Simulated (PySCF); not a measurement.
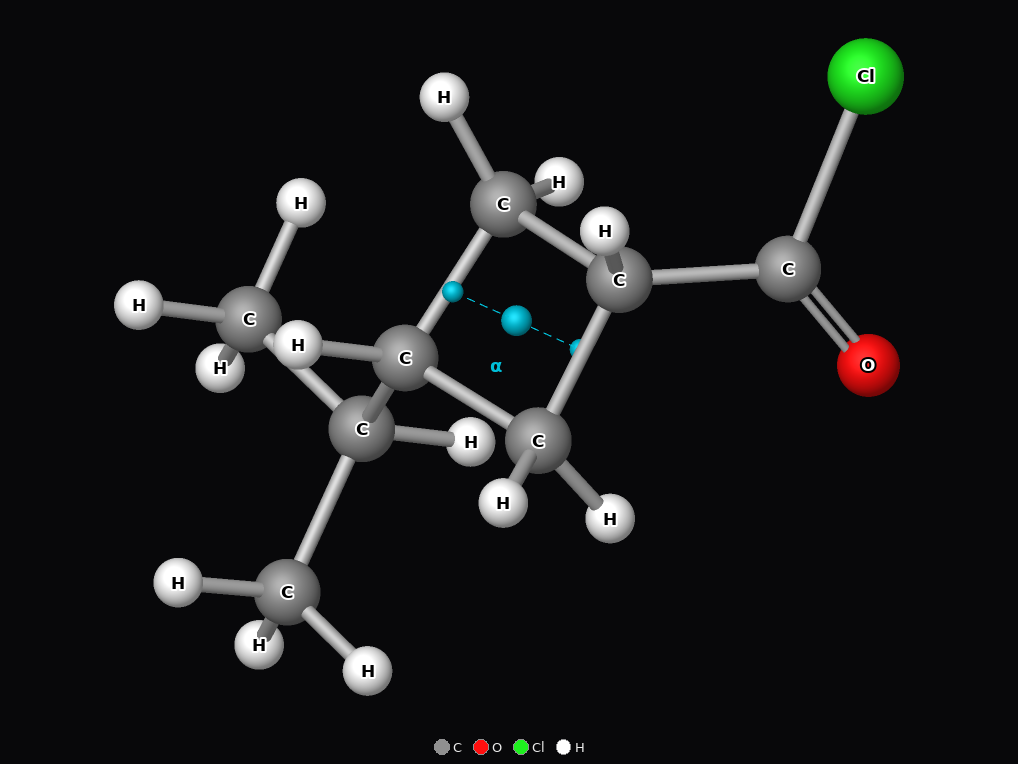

The small points mark where nucleus-independent chemical shifts (NICS) were computed: at the centre of each lettered ring and 1 Å above and below it. The computed structure is the end point of a GFN2-xTB optimisation. No frequency run is at hand to confirm it as a minimum. Method: GIAO PBE0/pcSseg-1 NMR shielding, non-relativistic, gas phase (PySCF 2.14.0).

Give NICS(0), NICS(1) and the out-of-plane component NICS(1)zz for each ring (means of the two sides).

```
ring  members  NICS(0)  NICS(1)  NICS(1)zz
   α       C4     −2.3     −1.1        4.3
```

Values in ppm.

Run time: the PBE0/pcSseg-1 NMR shielding run behind this (23 atoms in its input) took 3.2 min on one thread (processor not recorded).
